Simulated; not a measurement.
## Molecular dynamics, with input and output: CuGe$_{16}$ (part 1 of 2)

- system: CuGe$_{16}$ (defect cell, 17 atoms in the cell)
- method: DFT r2SCAN, scalar-relativistic, plane waves, PAW, PAW set soft_1, no spin polarisation

It belongs to a series of runs on one base structure; here: dynamics from the start. Figures and captions count atoms from 1; the log counts them from 0 in places.

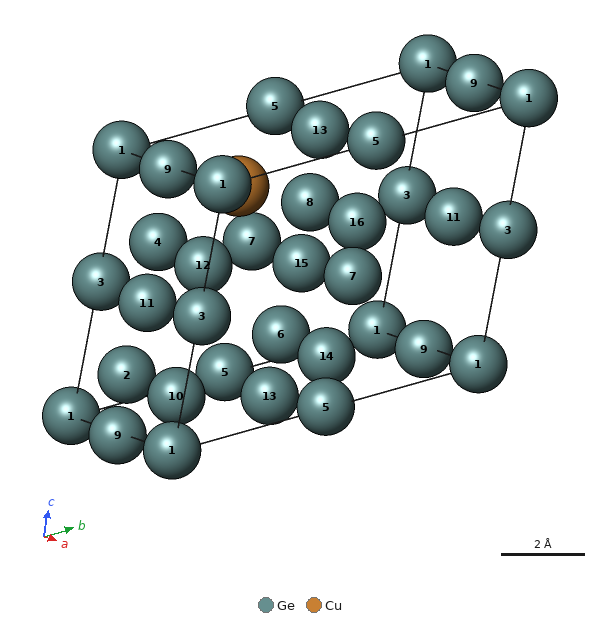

Figure 1. The input geometry (spheres-only view of the cell of the calculation, seen slightly off an axis; atoms are numbered from 1 in the order of the input). An atom can appear more than once, as a periodic image.

## Input
```yaml
accuracy: low
crystal:
  lattice:
    - [0.0, 5.66, 5.66]
    - [5.66, 0.0, 5.66]
    - [5.66, 5.66, 0.0]
  atoms:
    - { symbol: Ge, position: [-0.00448224, -0.00423821, 0.00503473] }
    - { symbol: Ge, position: [0.11631084, 0.11524074, 0.13691651] }
    - { symbol: Ge, position: [0.00821032, 0.00639457, 0.50776384] }
    - { symbol: Ge, position: [0.13112525, 0.13205643, 0.63193163] }
    - { symbol: Ge, position: [-0.01889, 0.50248264, 0.00336117] }
    - { symbol: Ge, position: [0.11306272, 0.6229822, 0.12280955] }
    - { symbol: Ge, position: [-0.00441428, 0.50502978, 0.49559649] }
    - { symbol: Ge, position: [0.11675527, 0.63557792, 0.61602434] }
    - { symbol: Ge, position: [0.50333692, -0.01979009, 0.00309712] }
    - { symbol: Ge, position: [0.62265851, 0.11324068, 0.12278815] }
    - { symbol: Ge, position: [0.5044344, -0.00399192, 0.4956682] }
    - { symbol: Ge, position: [0.63757338, 0.11508786, 0.61553709] }
    - { symbol: Ge, position: [0.4854754, 0.48573946, -0.01514869] }
    - { symbol: Ge, position: [0.61063212, 0.60953253, 0.10946842] }
    - { symbol: Ge, position: [0.50337854, 0.50224495, 0.48036581] }
    - { symbol: Ge, position: [0.62273038, 0.62313866, 0.61233096] }
    - { symbol: Cu, position: [0.31051359, 0.306563, 0.80851376] }
basis:
  ecutwfc: 500.0
kpoints:
  mp_grid: { grid: [2, 2, 2] }
hamiltonian:
  xc: r2scan
  pseudopotentials: { kind: paw, paw: { folder: soft_1 } }
scf:
  occupations: { method: fermi_dirac, width: 0.15 }
  lower_state_search: "off"
md:
  timestep: 3
  n_steps: 110
  ensemble: nvt_langevin
  temperature: 1200.0
  initial_velocities: maxwell_boltzmann
  seed: 69347
  friction: 0.01
```

Run on 4 threads of Arm Neoverse V1, 24 GiB of memory available, shared host.

Launched with:
```bash
dft run input.yaml --threads 4 --pin off --max-ram 10240MiB --backend cpu --events-out ev --progress --plain --runs-dir out
```

## The program's output
```
Warning: md: disabling space-group detection — thermal motion breaks the input geometry's symmetry, so no spatial operation reduces the k-mesh or symmetrises the density; time reversal is kept, so that k and −k are solved as one point where they differ and the mesh holds both, and exact exchange and, on two spinor components, a DFT+U term hold to it where the run has them: on two components no moment then forms, and a state that bears one, which a typed moment (crystal.atoms[].spin; refused beside efield: under a hybrid functional) reaches, can lie lower, under hf by electronvolts; crystal.symmetry.detect: false (a key that needs symmetry detection or time reversal refuses this as the deck is read) with time_reversal: false beside it drops time reversal too
settings of this run that can trade accuracy for cost: accuracy: low. Do not mix this run's numbers with those of runs without the same settings; the input reference describes each key
band count auto-derived: 149 (N_el = 243.0; filled up to band 122; 146 by the electrons, moments and atoms)
Engine: dft, aarch64-unknown-linux-gnu
Pseudopotentials: kind: paw
Pseudopotential: Ge, paw, valence charge 14, recommended cutoff 500 eV (meta_gga), [file]
Pseudopotential: Cu, paw, valence charge 19, recommended cutoff 500 eV (meta_gga), [file]
Functional definition: r2SCAN
  parameter k0 = 0.174
  parameter k1 = 0.065
  parameter a1 = 4.9479
  exchange = r2scan_x(k0 = k0, k1 = k1, a1 = a1)
  correlation = r2scan_c
Crystal: 17 atoms, lattice volume = 362.643 Å³
Basis set: ecut = 500 eV, 9257 PW (Γ), exchange–correlation on 180×180×180 points (27 copies of the dense FFT grid, shifted against one another)
Bands: 149, of which v1, the nominal top of the filled ones, is band 122 counted from 1 (121 counted from 0)
Symmetry: 1 space group operations
k-points: 8
Non-local potential: Ge, projectors of the file, l = 0: 2, l = 1: 2, l = 2: 3, l = 3: 1
Non-local potential: Cu, projectors of the file, l = 0: 3, l = 1: 2, l = 2: 3, l = 3: 1
PAW form: soft (Blöchl's): semilocal exchange-correlation on the pseudo side does not see the compensation charge
PAW frozen core: Ge, regenerated for the run's functional (the file was generated under x = pbe(κ = 0.804, μ = 0.2195149727645171), c = pbe(β = 0.06672455060314922))
PAW frozen core: Cu, regenerated for the run's functional (the file was generated under x = pbe(κ = 0.804, μ = 0.2195149727645171), c = pbe(β = 0.06672455060314922))
PAW one-centre angular grid: Ge, 590 points (default); XC on 160 Gauss nodes
PAW one-centre angular grid: Cu, 590 points (default); XC on 160 Gauss nodes
Initial density: superposition of atomic densities (chi_scale 0.1, normalization cell, long waves kept (reshape's long-wave potential 0.02 eV rms))
Initial wavefunctions: pseudopotential atomic-orbital guess
Functional: x = r2scan, c = r2scan; τ floored in thin density (d = 2e-4 eV/Å³)
iter 1 solved again at ethr=2.56e-3 eV; its pass at ethr=3.10e-3 eV (dr2=6.23e0 eV) is discarded
SCF iter   1: F=-75472.359070 eV  HF=-75473.941650 eV  |F-HF|=1.58e0  |Δ(HF+E_count)|=         —  Δρ=4.72e-2  dr2=6.27e0  dr2_τ=4.80e-2  ethr=2.56e-3  ⟨swp⟩=2.0  Hψ=5455  notcnv=0
preconditioner: auto → Resta (q_TF=auto, 2.552 Å⁻¹)  ε∞=2.7  [insulator: Δε(μ)=0.385 eV  Ē_g=22.976 eV  σ=0.150 eV  W_gap=0.57  n_scr=112 (ndim 8)  ℏωp=29.9 eV  f_vac=0.000  D(μ)=3.79/eV (n_scr^D=14)  ε∞_Penn≈2.7]
SCF iter   2: F=-75471.899594 eV  HF=-75474.529693 eV  |F-HF|=2.63e0  |Δ(HF+E_count)|=   5.88e-1  Δρ=3.74e-2  dr2=3.62e0  dr2_τ=3.48e-2  ethr=2.56e-3  ⟨swp⟩=3.8  Hψ=2571  notcnv=0
preconditioner: auto → Kerker (q_TF=auto, 2.552 Å⁻¹)  [metal: Δε(μ)=0.260 eV  Ē_g=23.000 eV  σ=0.150 eV  W_gap=0.41  n_scr=112 (ndim 8)  ℏωp=29.9 eV  f_vac=0.008  D(μ)=4.02/eV (n_scr^D=14)]
SCF iter   3: F=-75473.014411 eV  HF=-75474.399150 eV  |F-HF|=1.38e0  |Δ(HF+E_count)|=   1.31e-1  Δρ=2.74e-2  dr2=2.00e0  dr2_τ=3.06e-2  ethr=1.49e-3  ⟨swp⟩=2.1  Hψ=2539  notcnv=0  defer=48
SCF iter   4: F=-75474.048928 eV  HF=-75474.273145 eV  |F-HF|=2.24e-1  |Δ(HF+E_count)|=   1.26e-1  Δρ=8.38e-3  dr2=3.60e-1  dr2_τ=1.31e-3  ethr=8.24e-4  ⟨swp⟩=2.0  Hψ=2538  notcnv=0  defer=62
SCF iter   5: F=-75474.219849 eV  HF=-75474.234227 eV  |F-HF|=1.44e-2  |Δ(HF+E_count)|=   3.89e-2  Δρ=2.08e-3  dr2=3.46e-2  dr2_τ=3.85e-4  ethr=1.48e-4  ⟨swp⟩=2.0  Hψ=1588  notcnv=0  defer=47
SCF iter   6: F=-75474.233412 eV  HF=-75474.234361 eV  |F-HF|=9.49e-4  |Δ(HF+E_count)|=   1.33e-4  Δρ=1.74e-3  dr2=1.24e-2  dr2_τ=8.75e-5  ethr=1.42e-5  ⟨swp⟩=2.0  Hψ=2116  notcnv=0  defer=47
SCF iter   7: F=-75474.232661 eV  HF=-75474.237697 eV  |F-HF|=5.04e-3  |Δ(HF+E_count)|=   3.34e-3  Δρ=1.47e-3  dr2=7.41e-3  dr2_τ=1.84e-5  ethr=5.09e-6  ⟨swp⟩=2.0  Hψ=2148  notcnv=0  defer=47
SCF iter   8: F=-75474.237139 eV  HF=-75474.237179 eV  |F-HF|=4.03e-5  |Δ(HF+E_count)|=   5.17e-4  Δρ=3.51e-4  dr2=3.56e-4  dr2_τ=6.76e-6  ethr=3.05e-6  ⟨swp⟩=2.0  Hψ=1353  notcnv=0  defer=47
SCF iter   9: F=-75474.237253 eV  HF=-75474.237277 eV  |F-HF|=2.37e-5  |Δ(HF+E_count)|=   9.73e-5  Δρ=1.12e-4  dr2=4.74e-5  dr2_τ=5.20e-7  ethr=1.47e-7  ⟨swp⟩=2.0  Hψ=2162  notcnv=0  defer=47
SCF iter  10: F=-75474.237262 eV  HF=-75474.237272 eV  |F-HF|=1.01e-5  |Δ(HF+E_count)|=   4.76e-6  Δρ=5.39e-5  dr2=1.33e-5  dr2_τ=1.78e-7  ethr=1.95e-8  ⟨swp⟩=2.0  Hψ=2116  notcnv=0  defer=47
SCF iter  11: F=-75474.237406 eV  HF=-75474.237406 eV  |F-HF|=7.78e-7  |Δ(HF+E_count)|=   1.34e-4  Δρ=2.05e-5  dr2=2.37e-6  dr2_τ=2.01e-7  ethr=5.49e-9  ⟨swp⟩=2.0  Hψ=2137  notcnv=0  defer=47
SCF iter  12: F=-75474.237407 eV  HF=-75474.237407 eV  |F-HF|=3.51e-7  |Δ(HF+E_count)|=   6.52e-7  Δρ=1.61e-5  dr2=9.45e-7  dr2_τ=5.34e-9  ethr=9.77e-10  ⟨swp⟩=2.0  Hψ=2119  notcnv=0  defer=47
SCF iter  13: F=-75474.237407 eV  HF=-75474.237407 eV  |F-HF|=9.87e-8  |Δ(HF+E_count)|=   9.09e-8  Δρ=6.58e-6  dr2=1.40e-7  dr2_τ=4.07e-10  ethr=3.89e-10  ⟨swp⟩=2.0  Hψ=1370  notcnv=0  defer=47
SCF iter  14: F=-75474.237407 eV  HF=-75474.237407 eV  |F-HF|=1.72e-8  |Δ(HF+E_count)|=   6.01e-9  Δρ=2.51e-6  dr2=2.93e-8  dr2_τ=9.91e-11  ethr=5.75e-11  ⟨swp⟩=3.0  Hψ=2242  notcnv=0  defer=47
SCF iter  15: F=-75474.237407 eV  HF=-75474.237407 eV  |F-HF|=5.78e-9  |Δ(HF+E_count)|=  5.68e-10  Δρ=8.54e-7  dr2=6.51e-9  dr2_τ=2.94e-11  ethr=7.00e-12  ⟨swp⟩=4.0  Hψ=3320  notcnv=0
SCF 1 converged in 15 iterations: F = -75474.237407 eV  dr2 = 6.51e-9
  greatest PAW one-centre occupation: 1.002 electrons in one spin orbital (limit 2), on the Cu atom at site 16 (counted from 0), in its partial waves of l = 0
md step     0: t =     0.00 fs  T =  1129.4 K  F+E_penalty+E_count = -75474.23740702 eV  E_kin = 2.481792 eV  (15 SCF iters)
Initial density: handed on by an earlier stage of this run
Initial wavefunctions: those handed on with the density
iter 1 solved again at ethr=3.09e-6 eV; its pass at ethr=3.10e-3 eV (dr2=7.51e-3 eV) is discarded
SCF iter   1: F=-75474.211815 eV  HF=-75474.190020 eV  |F-HF|=2.18e-2  |Δ(HF+E_count)|=         —  Δρ=2.16e-3  dr2=6.64e-3  dr2_τ=1.62e-2  ethr=3.09e-6  ⟨swp⟩=2.0  Hψ=6365  notcnv=0
preconditioner: auto → LDOS  [metal: Δε(μ)=0.237 eV  Ē_g=22.971 eV  σ=0.150 eV  W_gap=0.37  n_scr=112 (ndim 8)  ℏωp=29.9 eV  f_vac=0.079  D(μ)=4.07/eV (n_scr^D=14)  β→1.0]
SCF iter   2: F=-75474.213857 eV  HF=-75474.216276 eV  |F-HF|=2.42e-3  |Δ(HF+E_count)|=   2.63e-2  Δρ=8.27e-4  dr2=3.48e-3  dr2_τ=3.47e-5  ethr=2.73e-6  ⟨swp⟩=2.1  Hψ=2241  notcnv=0
SCF iter   3: F=-75474.214845 eV  HF=-75474.215399 eV  |F-HF|=5.54e-4  |Δ(HF+E_count)|=   8.77e-4  Δρ=4.89e-4  dr2=5.51e-4  dr2_τ=5.18e-6  ethr=1.43e-6  ⟨swp⟩=2.0  Hψ=2206  notcnv=0
SCF iter   4: F=-75474.214489 eV  HF=-75474.215479 eV  |F-HF|=9.89e-4  |Δ(HF+E_count)|=   7.96e-5  Δρ=6.12e-4  dr2=8.08e-4  dr2_τ=7.68e-6  ethr=2.27e-7  ⟨swp⟩=2.0  Hψ=2222  notcnv=0
SCF iter   5: F=-75474.215221 eV  HF=-75474.215331 eV  |F-HF|=1.11e-4  |Δ(HF+E_count)|=   1.47e-4  Δρ=2.03e-4  dr2=9.42e-5  dr2_τ=5.42e-7  ethr=2.27e-7  ⟨swp⟩=2.0  Hψ=2189  notcnv=0
SCF iter   6: F=-75474.215314 eV  HF=-75474.215320 eV  |F-HF|=6.47e-6  |Δ(HF+E_count)|=   1.13e-5  Δρ=5.01e-5  dr2=5.56e-6  dr2_τ=2.55e-8  ethr=3.88e-8  ⟨swp⟩=2.0  Hψ=2189  notcnv=0
[...]
md step     1: t =     3.00 fs  T =  1059.7 K  F+E_penalty+E_count = -75474.21545610 eV  E_kin = 2.328497 eV  (8 SCF iters)
[... from here on the SCF iterations and repeated set-up lines of each step are left out, up to the last step ...]
md step     2: t =     6.00 fs  T =  1020.0 K  F+E_penalty+E_count = -75474.15267737 eV  E_kin = 2.241398 eV  (8 SCF iters)
md step     3: t =     9.00 fs  T =  1022.8 K  F+E_penalty+E_count = -75474.05332991 eV  E_kin = 2.247514 eV  (8 SCF iters)
md step     4: t =    12.00 fs  T =  1039.6 K  F+E_penalty+E_count = -75473.92183229 eV  E_kin = 2.284355 eV  (8 SCF iters)
md step     5: t =    15.00 fs  T =  1046.4 K  F+E_penalty+E_count = -75473.75785914 eV  E_kin = 2.299316 eV  (6 SCF iters)
md step     6: t =    18.00 fs  T =  1002.0 K  F+E_penalty+E_count = -75473.57183474 eV  E_kin = 2.201706 eV  (6 SCF iters)
md step     7: t =    21.00 fs  T =   947.6 K  F+E_penalty+E_count = -75473.39772647 eV  E_kin = 2.082259 eV  (7 SCF iters)
md step     8: t =    24.00 fs  T =   903.7 K  F+E_penalty+E_count = -75473.24744378 eV  E_kin = 1.985718 eV  (6 SCF iters)
md step     9: t =    27.00 fs  T =   891.5 K  F+E_penalty+E_count = -75473.13012748 eV  E_kin = 1.959082 eV  (7 SCF iters)
md step    10: t =    30.00 fs  T =   945.0 K  F+E_penalty+E_count = -75473.05155761 eV  E_kin = 2.076531 eV  (8 SCF iters)
md step    11: t =    33.00 fs  T =  1003.8 K  F+E_penalty+E_count = -75473.00024560 eV  E_kin = 2.205764 eV  (6 SCF iters)
md step    12: t =    36.00 fs  T =  1054.2 K  F+E_penalty+E_count = -75472.97659309 eV  E_kin = 2.316486 eV  (6 SCF iters)
md step    13: t =    39.00 fs  T =   976.5 K  F+E_penalty+E_count = -75472.97814214 eV  E_kin = 2.145744 eV  (7 SCF iters)
md step    14: t =    42.00 fs  T =  1058.1 K  F+E_penalty+E_count = -75472.99775845 eV  E_kin = 2.325144 eV  (7 SCF iters)
md step    15: t =    45.00 fs  T =  1114.1 K  F+E_penalty+E_count = -75473.02439343 eV  E_kin = 2.448154 eV  (6 SCF iters)
md step    16: t =    48.00 fs  T =  1153.4 K  F+E_penalty+E_count = -75473.04325038 eV  E_kin = 2.534492 eV  (6 SCF iters)
md step    17: t =    51.00 fs  T =  1077.0 K  F+E_penalty+E_count = -75473.03771638 eV  E_kin = 2.366609 eV  (6 SCF iters)
md step    18: t =    54.00 fs  T =  1055.4 K  F+E_penalty+E_count = -75473.01604445 eV  E_kin = 2.319126 eV  (7 SCF iters)
md step    19: t =    57.00 fs  T =   999.3 K  F+E_penalty+E_count = -75472.98304199 eV  E_kin = 2.195966 eV  (7 SCF iters)
md step    20: t =    60.00 fs  T =  1013.4 K  F+E_penalty+E_count = -75472.92987569 eV  E_kin = 2.226947 eV  (8 SCF iters)
md step    21: t =    63.00 fs  T =   957.2 K  F+E_penalty+E_count = -75472.85309215 eV  E_kin = 2.103343 eV  (6 SCF iters)
md step    22: t =    66.00 fs  T =   967.3 K  F+E_penalty+E_count = -75472.75256393 eV  E_kin = 2.125628 eV  (6 SCF iters)
md step    23: t =    69.00 fs  T =   876.0 K  F+E_penalty+E_count = -75472.62804155 eV  E_kin = 1.924874 eV  (7 SCF iters)
md step    24: t =    72.00 fs  T =   799.0 K  F+E_penalty+E_count = -75472.50217229 eV  E_kin = 1.755736 eV  (7 SCF iters)
md step    25: t =    75.00 fs  T =   802.6 K  F+E_penalty+E_count = -75472.39281060 eV  E_kin = 1.763562 eV  (6 SCF iters)
md step    26: t =    78.00 fs  T =   792.2 K  F+E_penalty+E_count = -75472.29959659 eV  E_kin = 1.740819 eV  (5 SCF iters)
md step    27: t =    81.00 fs  T =   723.5 K  F+E_penalty+E_count = -75472.22675051 eV  E_kin = 1.589800 eV  (7 SCF iters)
md step    28: t =    84.00 fs  T =   760.2 K  F+E_penalty+E_count = -75472.17346277 eV  E_kin = 1.670446 eV  (6 SCF iters)
md step    29: t =    87.00 fs  T =   820.9 K  F+E_penalty+E_count = -75472.12548420 eV  E_kin = 1.803849 eV  (6 SCF iters)
md step    30: t =    90.00 fs  T =   819.2 K  F+E_penalty+E_count = -75472.08038694 eV  E_kin = 1.800121 eV  (8 SCF iters)
md step    31: t =    93.00 fs  T =   827.5 K  F+E_penalty+E_count = -75472.03624049 eV  E_kin = 1.818269 eV  (6 SCF iters)
md step    32: t =    96.00 fs  T =   883.4 K  F+E_penalty+E_count = -75471.98004323 eV  E_kin = 1.941211 eV  (6 SCF iters)
md step    33: t =    99.00 fs  T =   821.4 K  F+E_penalty+E_count = -75471.93125781 eV  E_kin = 1.804994 eV  (6 SCF iters)
md step    34: t =   102.00 fs  T =   818.1 K  F+E_penalty+E_count = -75471.89636016 eV  E_kin = 1.797765 eV  (7 SCF iters)
md step    35: t =   105.00 fs  T =   789.2 K  F+E_penalty+E_count = -75471.85041244 eV  E_kin = 1.734179 eV  (6 SCF iters)
md step    36: t =   108.00 fs  T =   822.8 K  F+E_penalty+E_count = -75471.81117688 eV  E_kin = 1.808012 eV  (6 SCF iters)
md step    37: t =   111.00 fs  T =   733.0 K  F+E_penalty+E_count = -75471.78874173 eV  E_kin = 1.610612 eV  (7 SCF iters)
md step    38: t =   114.00 fs  T =   897.5 K  F+E_penalty+E_count = -75471.78212633 eV  E_kin = 1.972281 eV  (6 SCF iters)
md step    39: t =   117.00 fs  T =   942.4 K  F+E_penalty+E_count = -75471.79367463 eV  E_kin = 2.070903 eV  (7 SCF iters)
md step    40: t =   120.00 fs  T =   927.9 K  F+E_penalty+E_count = -75471.80837530 eV  E_kin = 2.039038 eV  (8 SCF iters)
md step    41: t =   123.00 fs  T =   926.3 K  F+E_penalty+E_count = -75471.82183540 eV  E_kin = 2.035475 eV  (6 SCF iters)
md step    42: t =   126.00 fs  T =   948.7 K  F+E_penalty+E_count = -75471.83737234 eV  E_kin = 2.084647 eV  (6 SCF iters)
md step    43: t =   129.00 fs  T =  1016.1 K  F+E_penalty+E_count = -75471.85111984 eV  E_kin = 2.232706 eV  (7 SCF iters)
md step    44: t =   132.00 fs  T =  1038.3 K  F+E_penalty+E_count = -75471.84853075 eV  E_kin = 2.281679 eV  (7 SCF iters)
md step    45: t =   135.00 fs  T =  1000.3 K  F+E_penalty+E_count = -75471.82712647 eV  E_kin = 2.198109 eV  (6 SCF iters)
md step    46: t =   138.00 fs  T =  1002.1 K  F+E_penalty+E_count = -75471.79830512 eV  E_kin = 2.202033 eV  (7 SCF iters)
md step    47: t =   141.00 fs  T =  1064.9 K  F+E_penalty+E_count = -75471.76264550 eV  E_kin = 2.339952 eV  (6 SCF iters)
md step    48: t =   144.00 fs  T =  1142.1 K  F+E_penalty+E_count = -75471.71159465 eV  E_kin = 2.509579 eV  (6 SCF iters)
md step    49: t =   147.00 fs  T =  1139.7 K  F+E_penalty+E_count = -75471.64146031 eV  E_kin = 2.504450 eV  (7 SCF iters)
md step    50: t =   150.00 fs  T =  1184.3 K  F+E_penalty+E_count = -75471.56393377 eV  E_kin = 2.602405 eV  (8 SCF iters)
md step    51: t =   153.00 fs  T =  1123.8 K  F+E_penalty+E_count = -75471.49313447 eV  E_kin = 2.469449 eV  (6 SCF iters)
md step    52: t =   156.00 fs  T =  1184.6 K  F+E_penalty+E_count = -75471.45220614 eV  E_kin = 2.603044 eV  (7 SCF iters)
md step    53: t =   159.00 fs  T =  1158.8 K  F+E_penalty+E_count = -75471.45158771 eV  E_kin = 2.546276 eV  (7 SCF iters)
md step    54: t =   162.00 fs  T =  1135.0 K  F+E_penalty+E_count = -75471.47902177 eV  E_kin = 2.494117 eV  (6 SCF iters)
md step    55: t =   165.00 fs  T =  1177.4 K  F+E_penalty+E_count = -75471.51181686 eV  E_kin = 2.587282 eV  (6 SCF iters)
md step    56: t =   168.00 fs  T =  1136.9 K  F+E_penalty+E_count = -75471.52406444 eV  E_kin = 2.498196 eV  (6 SCF iters)
md step    57: t =   171.00 fs  T =  1241.7 K  F+E_penalty+E_count = -75471.52401513 eV  E_kin = 2.728543 eV  (7 SCF iters)
md step    58: t =   174.00 fs  T =  1173.4 K  F+E_penalty+E_count = -75471.52403199 eV  E_kin = 2.578441 eV  (6 SCF iters)
md step    59: t =   177.00 fs  T =  1013.3 K  F+E_penalty+E_count = -75471.50758079 eV  E_kin = 2.226594 eV  (6 SCF iters)
md step    60: t =   180.00 fs  T =   989.2 K  F+E_penalty+E_count = -75471.47312168 eV  E_kin = 2.173645 eV  (8 SCF iters)
md step    61: t =   183.00 fs  T =  1019.1 K  F+E_penalty+E_count = -75471.43742361 eV  E_kin = 2.239370 eV  (6 SCF iters)
md step    62: t =   186.00 fs  T =  1030.7 K  F+E_penalty+E_count = -75471.40945201 eV  E_kin = 2.264971 eV  (6 SCF iters)
md step    63: t =   189.00 fs  T =  1015.5 K  F+E_penalty+E_count = -75471.38162501 eV  E_kin = 2.231460 eV  (6 SCF iters)
md step    64: t =   192.00 fs  T =   967.2 K  F+E_penalty+E_count = -75471.35169872 eV  E_kin = 2.125315 eV  (6 SCF iters)
md step    65: t =   195.00 fs  T =   978.0 K  F+E_penalty+E_count = -75471.33921186 eV  E_kin = 2.149054 eV  (6 SCF iters)
md step    66: t =   198.00 fs  T =  1049.6 K  F+E_penalty+E_count = -75471.33573867 eV  E_kin = 2.306421 eV  (6 SCF iters)
md step    67: t =   201.00 fs  T =  1104.1 K  F+E_penalty+E_count = -75471.31929327 eV  E_kin = 2.426106 eV  (7 SCF iters)
md step    68: t =   204.00 fs  T =  1129.1 K  F+E_penalty+E_count = -75471.28044866 eV  E_kin = 2.481146 eV  (7 SCF iters)
md step    69: t =   207.00 fs  T =  1056.1 K  F+E_penalty+E_count = -75471.21959996 eV  E_kin = 2.320777 eV  (6 SCF iters)
md step    70: t =   210.00 fs  T =   978.7 K  F+E_penalty+E_count = -75471.14634460 eV  E_kin = 2.150541 eV  (8 SCF iters)
md step    71: t =   213.00 fs  T =   809.7 K  F+E_penalty+E_count = -75471.07198897 eV  E_kin = 1.779181 eV  (6 SCF iters)
md step    72: t =   216.00 fs  T =   702.8 K  F+E_penalty+E_count = -75471.01072796 eV  E_kin = 1.544258 eV  (6 SCF iters)
md step    73: t =   219.00 fs  T =   772.6 K  F+E_penalty+E_count = -75470.96412438 eV  E_kin = 1.697745 eV  (7 SCF iters)
```

Cost: the r2SCAN dynamics run behind this (17 atoms in its input) took 26 min (wall time) on 4 threads of Arm Neoverse V1. The machine was shared with other jobs. The program was a development build.
